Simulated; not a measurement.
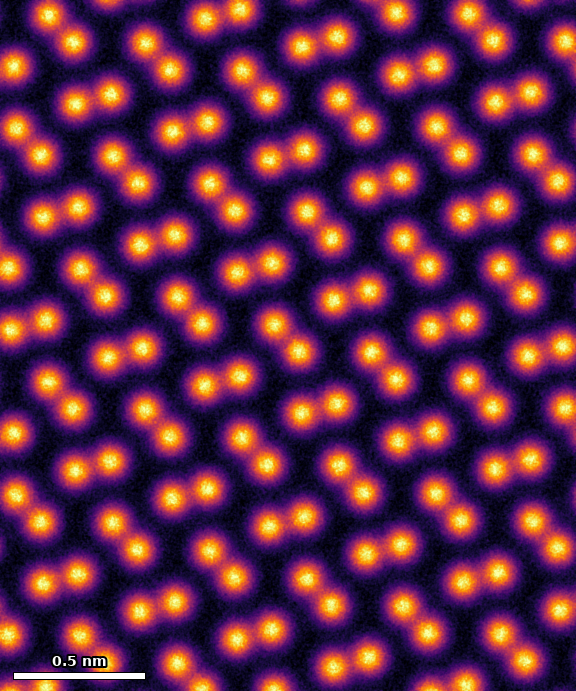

Z-contrast image of Ga (Cmce, No. 64) along [110]. The image is simulated as a sum over atoms of Z^1.6, blurred by a 0.94 Å probe (no channelling). The probe carries 25 % of its weight in a tail 2.5 times as wide. The display is stretched by a gamma of 0.8; percentages refer to the linear signal. Shot noise was added. Structure used: the geometry relaxed with DFT PBEsol, scalar-relativistic, plane waves, PAW.

**What can be read from this image?**

The columns repeat on a rectangular net of 3.85 × 4.49 Å (plane group p2gg). All columns are alike (Ga). The shortest distance between visible columns is 1.41 Å in projection. Along the beam the structure repeats every 4.41 Å (by the cell; the image doesn't show it).

Timing: the PBEsol cell relaxation behind this (4 atoms in its input) took 28 s on 4 threads (processor not recorded). The program was a development build.
